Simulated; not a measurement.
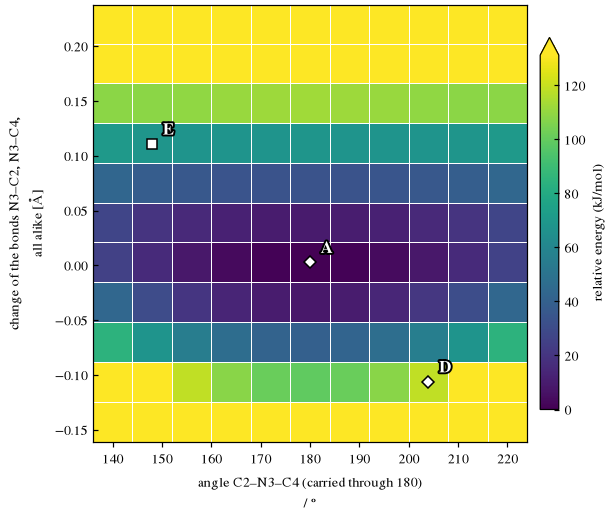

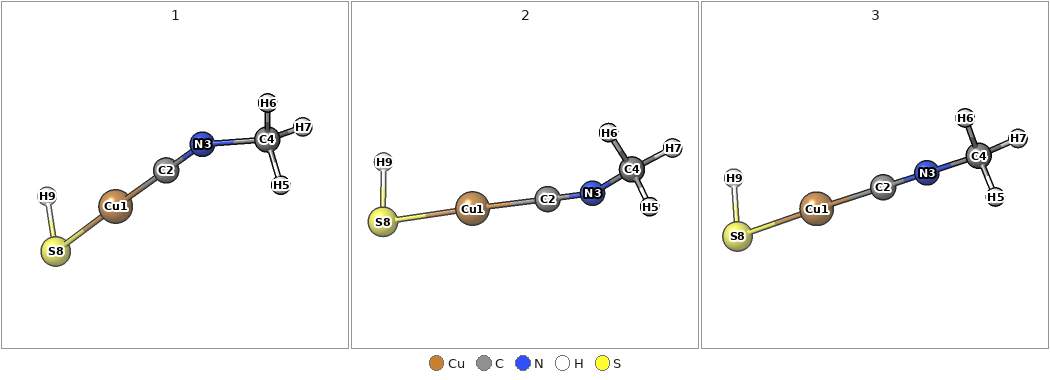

Cu(CNMe)(SH) (C₂H₄CuNS). The first coordinate is: angle C2–N3–C4 (carried through 180); the second: change of the bonds N3–C2, N3–C4, all alike. Nothing is relaxed (all other coordinates rigid). Grid: 11 × 11 points. Points are written as (first, second). All energies are given in kJ/mol relative to the lowest grid point. All numbers below come from an electronic-structure code, RKS PBE-D4/def2-SVP.

The picture shows one coloured cell a grid point, one colour for all values above the top of the scale, lettered points. The numbered pictures are the structures at these points, in random order.

Question: Which structure belongs to which point?

Answer: A is structure 3: (180°, 0.003 Å), 0 kJ/mol; D is structure 2: (204°, −0.106 Å), 119 kJ/mol; E is structure 1: (148°, 0.111 Å), 68 kJ/mol.

Time and hardware: the run behind this (9 atoms in its input) took 19 min on one thread of Arm Neoverse N1. Command: `dft run input.yaml --threads 1 --pin off --max-ram 2560MiB --backend cpu --events-out ev --progress --plain --runs-dir out`. The host was shared, and the program was a development build.
